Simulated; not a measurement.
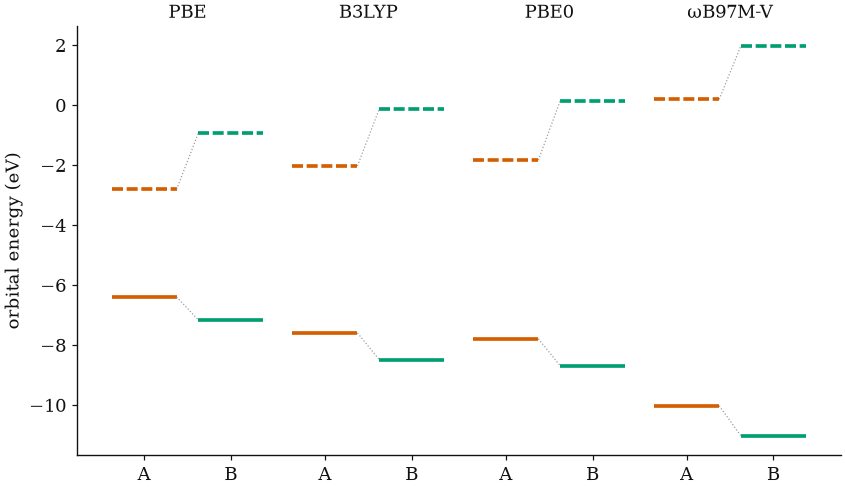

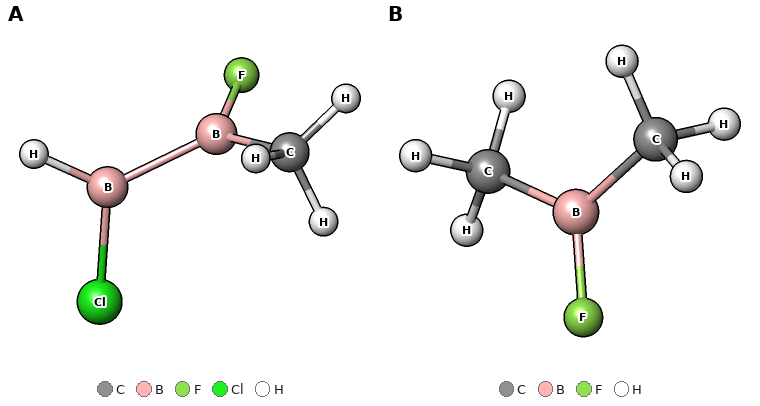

One change: A, CH₄B₂ClF (SMILES CB(F)BCl), becomes B, C₂H₆BF (SMILES CB(C)F). BHCl (bound through B) on B is replaced by CH₃. HOMO (solid) and LUMO (dashed) computed in def2-TZVPP at PBE0-D4/def2-TZVP geometries, both minima by their frequencies, gas phase. Empty levels above zero depend strongly on the basis.

Q: What does the change do to HOMO and LUMO?

A: PBE: the HOMO falls by 0.77 eV, the LUMO rises by 1.88 eV, and the separation goes from 3.59 to 6.23 eV. B3LYP: the HOMO falls by 0.89 eV, the LUMO rises by 1.89 eV, and the separation goes from 5.57 to 8.35 eV. PBE0: the HOMO falls by 0.90 eV, the LUMO rises by 1.96 eV, and the separation goes from 5.96 to 8.82 eV. ωB97M-V: the HOMO falls by 1.01 eV, the LUMO rises by 1.78 eV, and the separation goes from 10.22 to 13.01 eV.

Q: Do the functionals agree on the effect?

A: They agree on the direction for both levels; the HOMO shift lies between −1.01 and −0.77 eV and the LUMO shift between 1.78 and 1.96 eV, while the separations themselves differ by up to 6.8 eV between functionals.

Known limits of this run: one conformer of each flexible molecule.
